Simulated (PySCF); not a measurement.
# Run report: C₃H₆F₂Ge, excited-state calculation

- system: C₃H₆F₂Ge
- method: TDDFT B97-D/6-311G**, vertical, IEF-PCM cyclohexane (non-equilibrium linear response), core orbitals frozen in the response (PySCF 2.14.0)

The geometry comes from this level: GFN2-xTB. It belongs to a series of runs on one base structure; here: solvent cyclohexane; B97-D/6-311G**; 1 states; aux def2-universal-jkfit.

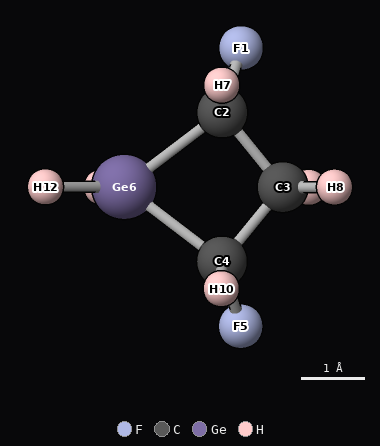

**Figure 1.** The structure (ball-and-stick view, seen at a tilt; atoms are numbered from 1 in the order of the input). Sticks mark near contacts. Bond lengths as drawn: C–C 1.53 Å, C–F 1.38 Å, C–Ge 2.01 to 2.02 Å, C–H 1.09 Å and Ge–H 1.50 to 1.51 Å.

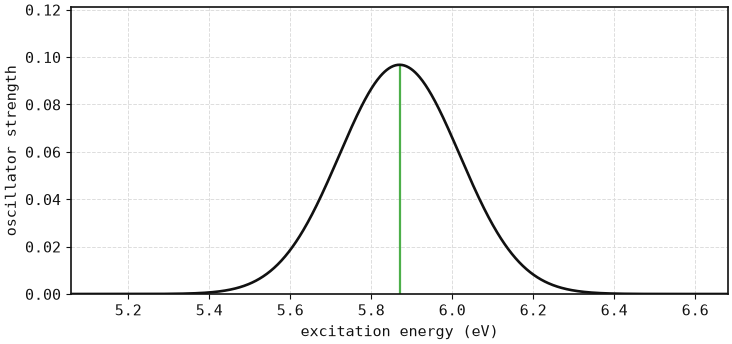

**Figure 2.** Computed excitations as sticks (degenerate states added up, dark ones marked on the axis), with a Gaussian envelope of 0.35 eV full width at half maximum, scaled to the tallest. Of the 1 states the lowest lies at 5.87 eV (f = 0.097); the strongest line is at 5.87 eV, or 211 nm (f = 0.097).

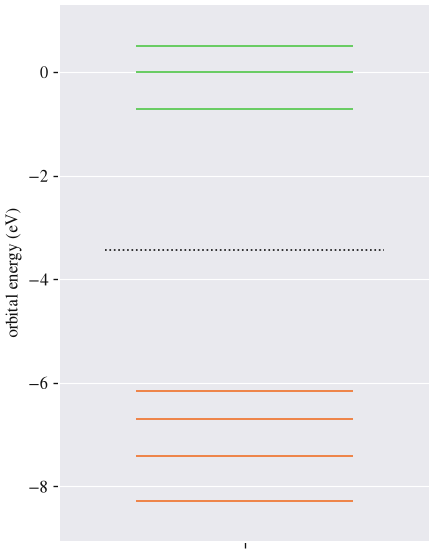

**Figure 3.** Orbital energies near the frontier; the dotted line parts filled from empty levels, and levels within 0.02 eV of each other stand side by side. Highest filled −6.15 eV, lowest empty −0.72 eV, 5.43 eV apart.

These pictures come from the run below.

The input:
```
{"job": {"kind": "uv", "xc": "B97-D", "basis": "6-311G**", "solvent": "cyclohexane", "nstates": 1, "ntriplets": 5, "tda": false, "scf": {"aux": "def2-universal-jkfit"}}, "charge": 0, "multiplicity": 1}
F      0.048886     2.292072     0.521645
C      0.154266     1.171217    -0.270349
C     -1.060957     0.241860    -0.148547
C     -0.385540    -1.136142    -0.160395
F     -0.960363    -2.017243     0.727327
Ge     1.371837    -0.303869     0.365287
H      0.318819     1.529998    -1.289982
H     -1.822238     0.384579    -0.915113
H     -1.519739     0.394215     0.829607
H     -0.417794    -1.622022    -1.139057
H      1.635834    -0.296736     1.842349
H      2.638187    -0.638615    -0.388799
```

The first line tells a small driver script what to run in PySCF; the rest is the geometry in Å.

Launched with:
```bash
OMP_NUM_THREADS=1 python <driver script> task.json out
```

Log:
```
final grid: 102104 points
cycle   1  E = -2395.3309852117  dE = -1.372e+00  |g| = 1.770e+00  |ddm| = 2.853e+00
cycle   2  E = -2395.0505936890  dE =  2.804e-01  |g| = 1.790e+00  |ddm| = 1.922e+00
cycle   3  E = -2395.3846829624  dE = -3.341e-01  |g| = 7.205e-01  |ddm| = 1.802e+00
cycle   4  E = -2395.4547387236  dE = -7.006e-02  |g| = 1.523e-01  |ddm| = 5.329e-01
cycle   5  E = -2395.4580996623  dE = -3.361e-03  |g| = 5.135e-02  |ddm| = 1.269e-01
cycle   6  E = -2395.4585902782  dE = -4.906e-04  |g| = 1.626e-02  |ddm| = 5.081e-02
cycle   7  E = -2395.4586599205  dE = -6.964e-05  |g| = 4.029e-03  |ddm| = 1.687e-02
cycle   8  E = -2395.4586635587  dE = -3.638e-06  |g| = 9.322e-04  |ddm| = 3.348e-03
cycle   9  E = -2395.4586637903  dE = -2.316e-07  |g| = 1.333e-04  |ddm| = 1.160e-03
cycle  10  E = -2395.4586637933  dE = -3.053e-09  |g| = 4.890e-05  |ddm| = 1.163e-04
cycle  11  E = -2395.4586637937  dE = -4.061e-10  |g| = 1.091e-05  |ddm| = 4.554e-05
converged SCF energy = -2395.4586637937

Static polarisability (au): isotropic 69.501, principal 61.807 62.353 84.342

Singlet excitations
state   eV       nm        f      main configurations
  1   5.8700    211.2   0.09675   H->L 0.94

Triplet excitations (Tamm-Dancoff, eV): 5.0754 5.7932 5.9325 6.4259 6.4440
```

Key numbers:

```tsv
quantity	value
outcome	converged
total energy	−2395.458664 hartree
HOMO	−6.15 eV
LUMO	−0.72 eV
dipole moment	1.97 D
mean polarisability	69.50 a.u.
lowest singlet excitation	5.87 eV
hardware	1 CPU thread, shared host
wall time	27 s
peak memory	0.7 GiB
```

Settings chosen away from the usual ones: solvent cyclohexane; B97-D/6-311G**; 1 states; aux def2-universal-jkfit. Spin–orbit coupling is left out, which matters for the heavy atoms.

Hardware used: one thread of Intel Xeon Platinum 8175M. The machine was shared with other jobs.
